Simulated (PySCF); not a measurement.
## Electronic structure of C8H8CrGeO3 (CrCp(GeH3)(CO)3) in real space

The calculation's input:

```
{"job": {"kind": "uv", "xc": "PBE0", "basis": "def2-SVPD", "ip": false, "nstates": 15}, "charge": 0, "multiplicity": 1}
Cr    -0.380254     0.007019    -0.307031
C     -1.350814     0.759104     1.463363
C      0.021219     1.118540     1.517042
C      0.788284    -0.078310     1.544649
C     -0.109147    -1.179000     1.500337
C     -1.430774    -0.665510     1.451385
H     -2.191995     1.449851     1.439290
H      0.421485     2.131045     1.538097
H      1.872274    -0.141494     1.629757
H      0.171815    -2.231055     1.507988
H     -2.344614    -1.256347     1.417006
Ge     1.977164    -0.002062    -1.206811
H      2.730833    -1.263556    -0.717668
H      2.746920     1.223934    -0.656221
H      2.084043     0.032648    -2.745457
C     -0.112573     1.519319    -1.290076
O      0.010106     2.506989    -1.869778
C     -1.969581     0.022244    -1.196573
O     -2.985529     0.031849    -1.733223
C     -0.125501    -1.494044    -1.311720
O     -0.010111    -2.475174    -1.903926
```

Run with:

```sh
OMP_NUM_THREADS=2 python probes_run.py task.json out
```

Geometry: PBE0-D3(BJ)/def2-SVP.

Computed with PBE0/def2-SVPD, SCF density, gas phase in PySCF 2.14.0.

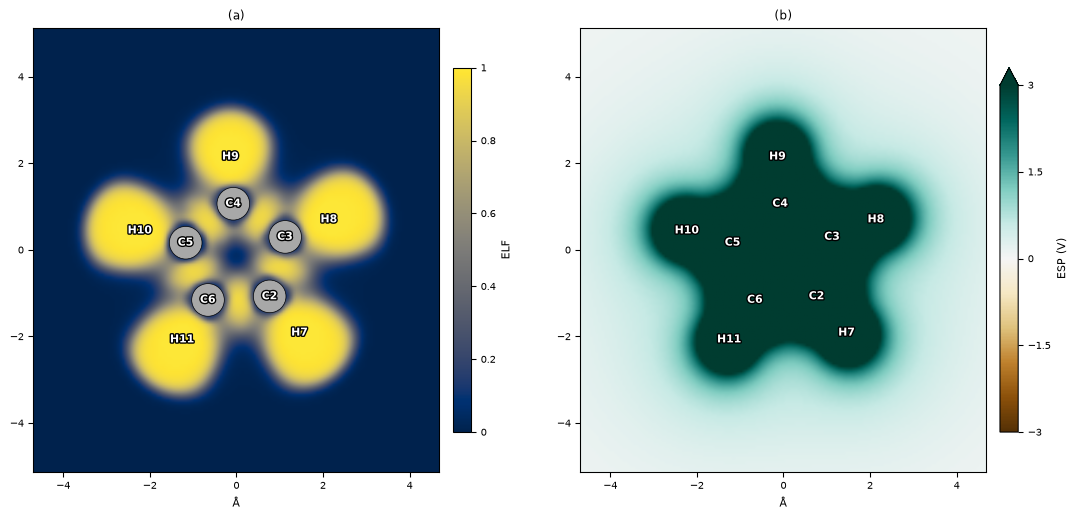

Figure 1. (a) electron localisation function; (b) electrostatic potential on the plane of atoms C2, C6 and C5. Grey discs cover the atomic cores in the ELF map.

### What do the fields say about this system?

- The section cuts through C and H sites.
- C–C (1.42 Å): the ELF peaks at about 0.95 between the atoms (a covalent bond).
- C–H (1.09 Å): the ELF climbs to about 1 towards the hydrogen, as it does in any bond to H (a covalent bond by its length).
- The potential has no marked negative region in this plane.

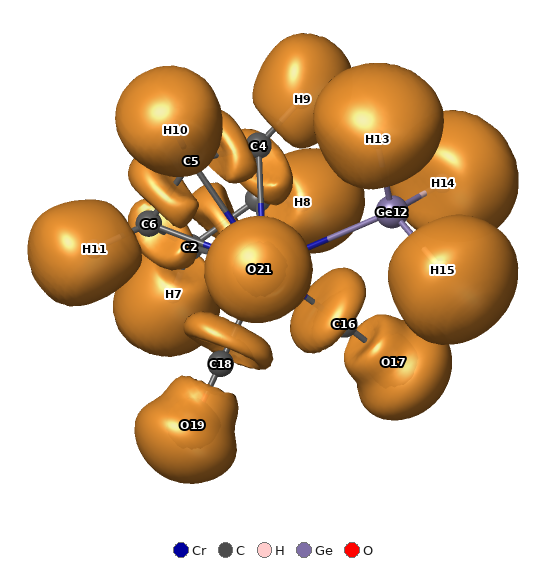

Figure 2. Isosurface of the ELF at 0.75 (orange), seen at a tilt. Only the valence region is drawn (cores and ρ < 0.01 e/Å³ removed).

### Describe the localisation domains.

The surface consists of five regions between bonded C–C atoms (shared pairs), eight regions around hydrogen nuclei, three lobes of the valence shell of C pointing towards Cr (polar bonds) and three regions on O in which the atom's valence shell and bonds are merged. Profiles from the grid: C–O (1.15 Å): the ELF peaks at about 0.85 between the atoms: a short, multiple covalent bond.

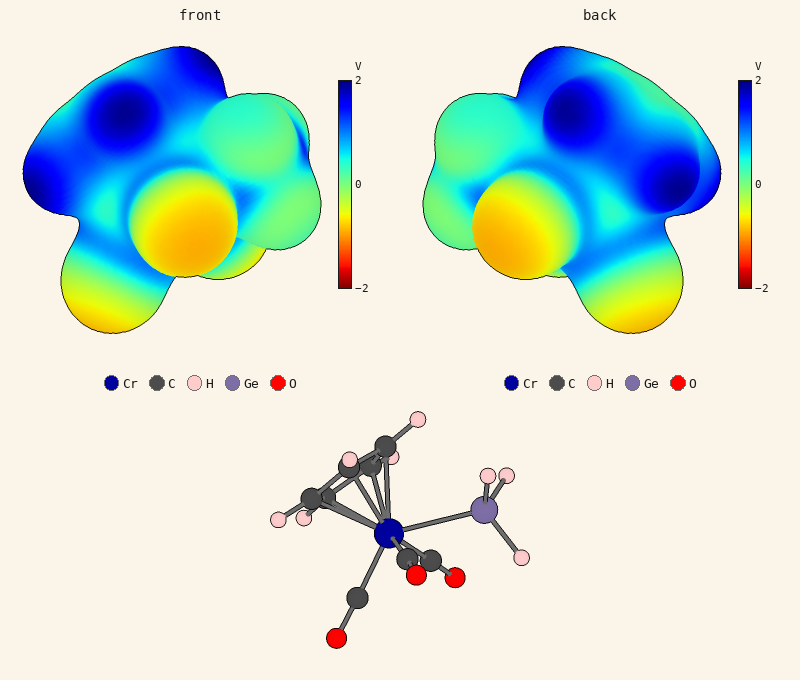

Figure 3. The electrostatic potential painted on the density surface at 0.004 e/bohr³, seen from the front and from behind; red is negative and blue positive. The bare structure is drawn below in the same view.

### Describe the electrostatic potential map.

The most negative region (about −0.9 V) lies over O17 and O21, the most positive (about +1.9 V) over the H atoms.

### How polar is the molecule by this calculation?

Its dipole moment is 4.01 D.

Run time: the TDDFT PBE0/def2-SVPD run behind this (21 atoms in its input) took 2.6 min of wall time on 2 threads of AMD EPYC 7B13, with a peak memory of 2.8 GiB. The host was shared with other jobs, which can slow a run.
